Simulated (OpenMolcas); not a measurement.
**Run report: Pa⁴⁺ complex, multiconfigurational calculation**

System: Pa⁴⁺ with 6 ligands (F; octahedron, 2.178 Å), embedded in Cs2NaYF6 by model potentials and point charges, whose field is part of the energies.
Method: state-averaged SS-CASPT2, IPEA shift 0.25, imaginary shift 0.1 hartree, closed shells 6s 6p of the metal and the valence shells of the ligands correlated, active space 1 electron in the shell 5f, basis ANO-RCC-VDZP on the metal and ANO-RCC-VDZP on the ligands, DKH2 scalar Hamiltonian, spin-orbit coupling by RASSI with atomic mean-field integrals (OpenMolcas).

Key numbers:

- outcome: converged
- energy of the lowest spin-free term: −27777.89397 hartree
- energy of the lowest spin-orbit level: −27777.90372 hartree
- CASPT2 correlation energy: −1.5002 hartree
- largest spread among components of a term: 21.1 cm⁻¹
- lowest reference weight: 0.724
- hardware: 1 thread of Arm Neoverse V2, 24 GiB of memory available, shared host
- wall time: 39 s
- peak memory: 1.3 GiB

Notes:

To bear in mind: covalent bonds, ligand orbitals missing from the active space; the geometry is set by hand, with no relaxation.

The input:
```
&GATEWAY
Basis set
Pa.ANO-RCC-VDZP.
Pa1 0.0 0.0 0.0 Angstrom
End of basis
Basis set
F.ANO-RCC-VDZP.
L1 2.178000 0.000000 0.000000 Angstrom
L2 0.000000 2.178000 0.000000 Angstrom
L3 0.000000 0.000000 2.178000 Angstrom
End of basis
Basis set
Na.EMB-AIMP.Ruiperez.7s4p.1s1p.ECP.Cs2NaYF6.
PseudoCharge
* 3 symmetry-unique lattice sites within 7.6 angstrom
End of basis
Basis set
Cs.EMB-AIMP.Ruiperez.0s.0s.ECP.Cs2NaYF6.
PseudoCharge
* 16 symmetry-unique lattice sites within 7.6 angstrom
End of basis
Basis set
F.EMB-AIMP.Ruiperez.0s.0s.ECP.Cs2NaYF6.
PseudoCharge
* 27 symmetry-unique lattice sites within 7.6 angstrom
End of basis
Basis set
Y.EMB-AIMP.Ruiperez.0s.0s.ECP.Cs2NaYF6.
PseudoCharge
* 6 symmetry-unique lattice sites within 7.6 angstrom
End of basis
Symmetry
XYZ
AngMom=0.0 0.0 0.0
AMFI
RICD
XField
1537 Angstrom 0
* Evjen-weighted lattice charges
&SEWARD
&RASSCF
FileOrb=start.orb
Symmetry=2
Spin=2
nActEl=1 0 0
Inactive=36 37
Ras2=0 7
CIRoot=7 7 1
SDav=7
CIMx=300
Iter=150 100
PrWF=0.3
OrbListing=Nothing
MaxOrb=0
LevShft=1.0
>>> COPY $Project.JobIph JOB001
&RASSI
NrOfJobIphs=1 7
1 2 3 4 5 6 7
IphNames
JOB001
EJob
SpinOrbit
DIPRint=1.0
SOCoupling=1000.0
Subsets=2
Property=9
'ANGMOM' 1 'ANGMOM' 2 'ANGMOM' 3 'MLTPL  1' 1 'MLTPL  1' 2 'MLTPL  1' 3
'AMFI' 1 'AMFI' 2 'AMFI' 3
SOProperty=3
'ANGMOM' 1 'ANGMOM' 2 'ANGMOM' 3
>>> COPY JOB001 $Project.JobIph
&CASPT2
Multistate=7 1 2 3 4 5 6 7
NoMult
Frozen=23 22
IPEA=0.25
Imaginary=0.1
MaxIter=60
WThr=0.0 0.3 0.05
PrWF=0.5
NoMix
```

The file start.orb holds starting orbitals from an earlier step. A driver script formed the levels outside the program, from RASSI's spin-orbit matrix and the CASPT2 energies (for multi-state variants, the effective Hamiltonian), averaged over the components of each term or state. The log and the time are those of the CASPT2 step.

Run as:
```bash
OMP_NUM_THREADS=1 MOLCAS_MEM=2457 MOLCAS_PROJECT=a pymolcas a.inp > a.log  # once for each step of the input, in one work folder
```

Output (extracts):
```
--- CASPT2 ---
Orbital specifications:
      -----------------------

      Symmetry species                           1   2
                                                ag  au
      Frozen orbitals                           23  22
      Inactive orbitals                         13  15
      Active orbitals                            0   7
      Secondary orbitals                        60  52
      Deleted orbitals                           0   0
      Number of basis functions                 96  96
Type of calculation                        SS-CASPT2
      Fock operator                              state-specific
      IPEA shift                                 0.25
      Real shift                                 0.00
      Imaginary shift                            0.10
      The input orbitals will be transformed to quasi-canonical
Reference energy:      -27776.3937774729
      E2 (Non-variational):      -1.4990540196
      Shift correction:          -0.0011389691
      E2 (Variational):          -1.5001929887
      Total energy:          -27777.8939704616
      Residual norm:              0.0000003295
      Reference weight:           0.72502
      Contributions to the CASPT2 correlation energy
      Active & Virtual Only:          0.0000000004
      One Inactive Excited:          -0.0420891517
      Two Inactive Excited:          -1.4569648682
Reference energy:      -27776.3804659684
      E2 (Non-variational):      -1.5000710281
      Shift correction:          -0.0011494753
      E2 (Variational):          -1.5012205034
      Total energy:          -27777.8816864718
      Residual norm:              0.0000006508
      Reference weight:           0.72449
      Contributions to the CASPT2 correlation energy
      Active & Virtual Only:          0.0000000004
      One Inactive Excited:          -0.0455994526
      Two Inactive Excited:          -1.4544715759
::    CASPT2 Root  1     Total energy: -27777.89397046
::    CASPT2 Root  2     Total energy: -27777.88168647
::    CASPT2 Root  3     Total energy: -27777.88168373
::    CASPT2 Root  4     Total energy: -27777.88168707
::    CASPT2 Root  5     Total energy: -27777.85543013
::    CASPT2 Root  6     Total energy: -27777.85533400
::    CASPT2 Root  7     Total energy: -27777.85543018
```

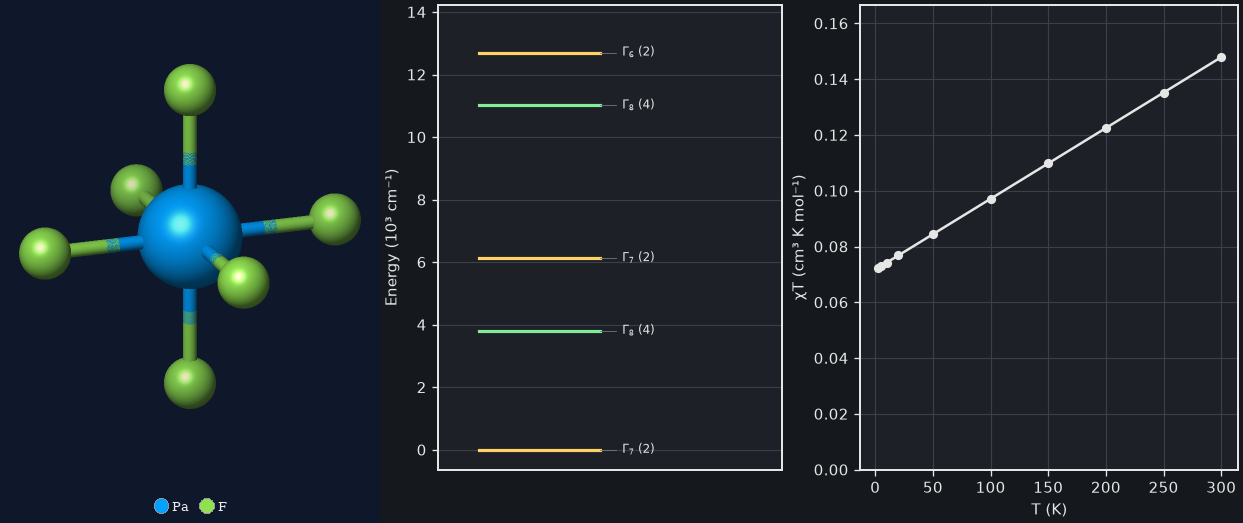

*Pa⁴⁺ (5f) as a dopant in Cs₂NaYF₆, a cluster with its 6 nearest F⁻ at 2.178 Å (octahedron) embedded in model potentials and point charges; the geometry was set, not optimised, and its levels and susceptibility. Labels give the representation in O, Td, D4 or D3 as the site allows (double group for half-integer spin) where it could be assigned and, in brackets, the degeneracy; spin-free states, where drawn, share the zero of the spin-orbit levels. Powder susceptibility by Van Vleck's formula.*

The ground level is Γ₇, a Kramers doublet, 100 % from states of spin multiplicity 2. Its principal g values are 0.87, 0.87 and 0.87, isotropic. The next level lies at 3,810 cm⁻¹ (Γ₈). The lowest J multiplet spreads over 3,810 cm⁻¹. χT is 0.0722 cm³ K mol⁻¹ at 2 K and 0.148 at 300 K, an effective moment of 1.09 μB.
